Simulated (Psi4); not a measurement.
**TPSS/def2-SVP run of GaSiH4F (SMILES [F][GaH][SiH3])**

Aim: the vertical singlet–triplet gap of GaSiH4F at TPSS/def2-SVP, from 2 runs. 

The calculation is run with Psi4 1.11.

## (1) The molecule

The species is GaSiH4F (7 atoms), meant as a singlet with charge 0. As SMILES, `[F][GaH][SiH3]`. The coordinates come from a PBE0-D4/def2-TZVP relaxation.

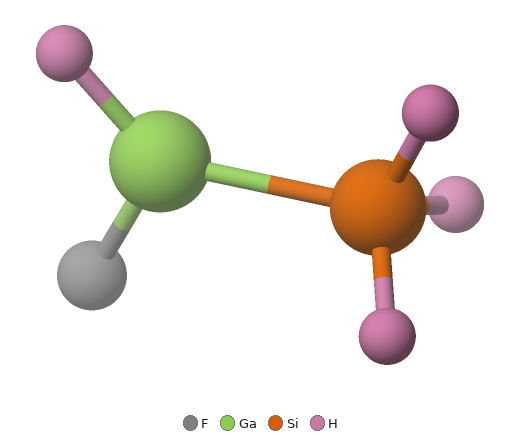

The structure, seen from a chosen angle (fluorine grey, gallium green, silicon orange, hydrogen pink).

## (2) A single-point energy at TPSS/def2-SVP

Input file job.in:

```
memory 1600 MB

molecule system {
  0 1
  F      0.231600    -2.152100     1.342200
  Ga     0.019100    -0.400000     1.279300
  Si    -0.029700     0.450800    -0.970800
  H     -0.096900     0.235400     2.704700
  H     -1.196100    -0.125700    -1.691600
  H     -0.144400     1.933400    -0.983000
  H      1.216400     0.058100    -1.680800
  units angstrom
  symmetry c1
  no_reorient
  no_com
}

set reference rks
set puream true
set e_convergence 1e-09
set d_convergence 1e-08
set scf_type pk
set dft_radial_points 99
set dft_spherical_points 590

E, wfn = energy("tpss/def2-SVP", return_wfn=True)
oeprop(wfn, "LOWDIN_CHARGES", "MAYER_INDICES", "WIBERG_LOWDIN_INDICES", title="TPSS")
```

Launch:

```bash
$ psi4 -n 1 job.in job.out
```

job.out, cut to the lines that bear on the results:

```text
[...]
  Running in c1 symmetry.
[...]
  Nuclear repulsion =  246.997178545031232
[...]
  Multiplicity = 1
[...]
  Nalpha       = 29
  Nbeta        = 29
[...]
    Number of basis functions: 84
[...]
   @RKS iter   1: -2314.42235247402277   -1.62783e+00   3.04233e-02 ADIIS/DIIS
[...]
   @RKS iter  13: -2316.23835879523131   -5.00222e-12   2.30756e-09 DIIS
[...]
    Orbital Energies [Eh]
    ---------------------
    Doubly Occupied:
       1A   -371.553594     2A    -65.675530     3A    -45.462942
       4A    -40.245796     5A    -40.241308     6A    -40.240960
       7A    -24.365731     8A     -5.344078     9A     -5.123686
      10A     -3.652995    11A     -3.642406    12A     -3.640057
      13A     -3.502103    14A     -3.501601    15A     -3.501569
      16A     -1.019939    17A     -0.755302    18A     -0.753449
      19A     -0.751086    20A     -0.746256    21A     -0.742648
      22A     -0.508860    23A     -0.414274    24A     -0.338447
      25A     -0.334072    26A     -0.323918    27A     -0.318124
      28A     -0.316270    29A     -0.254778
[...]
  @RKS Final Energy: -2316.23835879523131
   => Energetics <=
    Nuclear Repulsion Energy =            246.9971785450312325
    One-Electron Energy =               -3718.6534745200046927
    Two-Electron Energy =                1263.3538425758749781
    DFT Exchange-Correlation Energy =    -107.9359053961329238
    Empirical Dispersion Energy =           0.0000000000000000
    VV10 Nonlocal Energy =                  0.0000000000000000
    Total Energy =                      -2316.2383587952313064
[...]
 Multipole Moments:
 ------------------------------------------------------------------------------------
     Multipole            Electronic (a.u.)      Nuclear  (a.u.)        Total (a.u.)
 ------------------------------------------------------------------------------------
 L = 1.  Multiply by 2.5417464519 to convert [e a0] to [Debye]
 Dipole X            :         -3.9398246            3.8544744           -0.0853502
 Dipole Y            :         44.8775679          -44.1373882            0.7401797
 Dipole Z            :        -69.1165153           68.9678226           -0.1486927
 Magnitude           :                                                    0.7597763
[...]
```

Run time: 24 s. Hardware: 1 thread of Intel Xeon 6975P-C (Granite Rapids), shared host; peak memory 0.89 GiB.

## (3) The triplet at the same level

Input file fgah4si.py:

```python
import psi4

psi4.set_memory(1600000000)
psi4.set_num_threads(1)
psi4.set_output_file('output.dat', False)

mol = psi4.geometry("""
0 3
F      0.43766057    -4.06687959     2.53639040
Ga     0.03609377    -0.75589045     2.41752663
Si    -0.05612487     0.85188854    -1.83454612
H     -0.18311446     0.44484153     5.11114225
H     -2.26030142    -0.23753857    -3.19666071
H     -0.27287645     3.65359649    -1.85760078
H      2.29866286     0.10979309    -3.17625167
units au
symmetry c1
""")

psi4.set_options({
    'basis': 'def2-SVP',
    'reference': 'uks',
    'puream': True,
    'e_convergence': 1e-09,
    'd_convergence': 1e-08,
    'scf_type': 'pk',
    'dft_radial_points': 99,
    'dft_spherical_points': 590,
    'maxiter': 100,
})

result, w = psi4.energy("TPSS", molecule=mol, return_wfn=True)
psi4.oeprop(w, "MAYER_INDICES", "DIPOLE", "LOWDIN_CHARGES")
print(f'total energy {result:.8f} hartree = {result * 27.211386:.5f} eV')
for k, v in sorted(psi4.core.scalar_variables().items()):
    print(f'{k:45s} {v:18.10f}')
```

Launch:

```bash
$ python fgah4si.py
```

output.dat, cut to the lines that bear on the results:

```text
[...]
  Running in c1 symmetry.
[...]
  Nuclear repulsion =  246.997178774620238
[...]
  Multiplicity = 3
[...]
  Nalpha       = 30
  Nbeta        = 28
[...]
    Number of basis functions: 84
[...]
   @UKS iter   1: -2314.06206243979386   -1.26754e+00   3.11926e-02 DIIS/ADIIS
[...]
   @UKS iter  16: -2316.09028123787721   -8.64020e-12   9.85038e-09 DIIS
[...]
   @S^2 Observed:                2.003592442E+00
[...]
    Orbital Energies [Eh]
    ---------------------
    Alpha Occupied:
       1A   -371.552083     2A    -65.726562     3A    -45.461553
       4A    -40.242033     5A    -40.241948     6A    -40.240443
       7A    -24.388964     8A     -5.342791     9A     -5.170865
      10A     -3.646233    11A     -3.643156    12A     -3.642238
      13A     -3.553901    14A     -3.547454    15A     -3.546820
      16A     -1.040883    17A     -0.754772    18A     -0.753235
      19A     -0.750124    20A     -0.746721    21A     -0.744292
      22A     -0.543633    23A     -0.437771    24A     -0.367865
      25A     -0.358485    26A     -0.353805    27A     -0.341814
      28A     -0.333629    29A     -0.301140    30A     -0.118458
    Alpha Virtual:
[...]
  @UKS Final Energy: -2316.09028123787721
   => Energetics <=
    Nuclear Repulsion Energy =            246.9971787746202381
    One-Electron Energy =               -3717.7578249980970213
    Two-Electron Energy =                1262.5343320858100924
    DFT Exchange-Correlation Energy =    -107.8639671002104876
    Empirical Dispersion Energy =           0.0000000000000000
    VV10 Nonlocal Energy =                  0.0000000000000000
    Total Energy =                      -2316.0902812378772069
[...]
 Multipole Moments:
 ------------------------------------------------------------------------------------
     Multipole            Electronic (a.u.)      Nuclear  (a.u.)        Total (a.u.)
 ------------------------------------------------------------------------------------
 L = 1.  Multiply by 2.5417464519 to convert [e a0] to [Debye]
 Dipole X            :          0.3068744           -0.4068427           -0.0999684
 Dipole Y            :         -4.0700520            4.9629024            0.8928504
 Dipole Z            :          7.9874090           -8.5775385           -0.5901295
 Magnitude           :                                                    1.0749086
[...]
```

On the terminal:

```text
total energy -2316.09028124 hartree = -63024.02665 eV
CURRENT ENERGY                                  -2316.0902812379
CURRENT REFERENCE ENERGY                        -2316.0902812379
DD SOLVATION ENERGY                                 0.0000000000
DFT FUNCTIONAL TOTAL ENERGY                     -2316.0902812379
DFT TOTAL ENERGY                                -2316.0902812379
DFT VV10 ENERGY                                     0.0000000000
DFT XC ENERGY                                    -107.8639671002
GRID ELECTRONS ALPHA                               29.9999992787
GRID ELECTRONS BETA                                27.9999994011
GRID ELECTRONS TOTAL                               57.9999986799
NUCLEAR REPULSION ENERGY                          246.9971787746
ONE-ELECTRON ENERGY                             -3717.7578249981
PCM POLARIZATION ENERGY                             0.0000000000
PE ENERGY                                           0.0000000000
SCF ITERATION ENERGY                            -2316.0902812379
SCF ITERATIONS                                     16.0000000000
SCF TOTAL ENERGY                                -2316.0902812379
TWO-ELECTRON ENERGY                              1262.5343320858
XC GRID RADIAL POINTS                              99.0000000000
XC GRID SPHERICAL POINTS                          590.0000000000
XC GRID TOTAL POINTS                           389928.0000000000
```

It took 42 s on 1 thread of Intel Xeon 6975P-C (Granite Rapids), shared host; peak memory 0.9 GiB.

## (4) Summary of results

At TPSS/def2-SVP:

```
                                        quantity           value
                           singlet: total energy  -2316.23836 Eh
                          singlet: dipole moment          1.93 D
                            singlet: HOMO energy        -6.93 eV
                            singlet: LUMO energy        -2.50 eV
                          singlet: HOMO–LUMO gap         4.44 eV
                           triplet: total energy  -2316.09028 Eh
                          triplet: dipole moment          2.73 D
     triplet: HOMO energy (highest over α and β)        -3.22 eV
                                   triplet: ⟨S²⟩           2.004
vertical energy of the triplet above the singlet        4.029 eV
```

What this shows: At this shape the triplet lies 4.03 eV (93 kcal/mol) above the singlet.
